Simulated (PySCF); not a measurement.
Consider C6H10O3Si.

The calculation's input:

```
{"job": {"kind": "nmr", "xc": "PBE0", "basis": "pcSseg-1"}, "charge": 0, "multiplicity": 1}
C     -3.084454     1.617794    -1.534433
C     -2.372021     0.696481    -1.251724
C     -1.526374    -0.395928    -0.900081
C     -1.997802    -1.427429     0.101108
C     -0.928795    -0.461043     0.485805
O      0.359495    -0.936012     0.630431
Si     1.731775    -0.063959     0.524453
C      2.139653     0.573113    -1.213841
O      2.920893    -1.087193     0.948963
O      1.541869     1.168841     1.583975
H     -3.705079     2.422470    -1.792780
H     -0.893660    -0.754678    -1.703014
H     -2.977348    -1.303673     0.536748
H     -1.706098    -2.451170    -0.073414
H     -1.170399     0.343061     1.172190
H      1.384307     1.269524    -1.567825
H      2.201171    -0.241058    -1.928499
H      3.095283     1.087204    -1.230086
H      2.726058    -1.823786     1.522828
H      2.256376     1.778121     1.744150
```

Launched as:

```sh
OMP_NUM_THREADS=1 python probes_run.py task.json out
```

Geometry: GFN2-xTB.

Level of theory: PBE0/pcSseg-1, SCF density, gas phase, non-relativistic (PySCF 2.14.0).

> What will maps of the electron density and electron localisation function show?

C–C (1.20 Å): ρ at the midpoint is about 2.7 e/Å³; the ELF peaks at about 0.85 between the atoms (a short, multiple covalent bond).
C–H (1.05 Å): the density is about 2.1 e/Å³ at the midpoint; the ELF climbs to about 1 towards the hydrogen, as it does in any bond to H: an ordinary covalent bond to hydrogen.

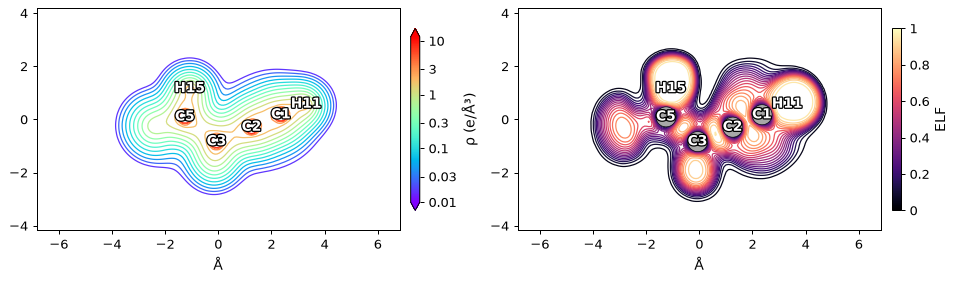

Computed electron density and electron localisation function on the plane of atoms C3, C5 and H15, in this order. Grey discs cover the atomic cores in the ELF map. 

Time and hardware: the PBE0/pcSseg-1 NMR shielding run behind this (20 atoms in its input) took 93 s of wall time on one thread of Arm Neoverse V1, with a peak memory of 1 GiB. The host was shared, so the time is rough.
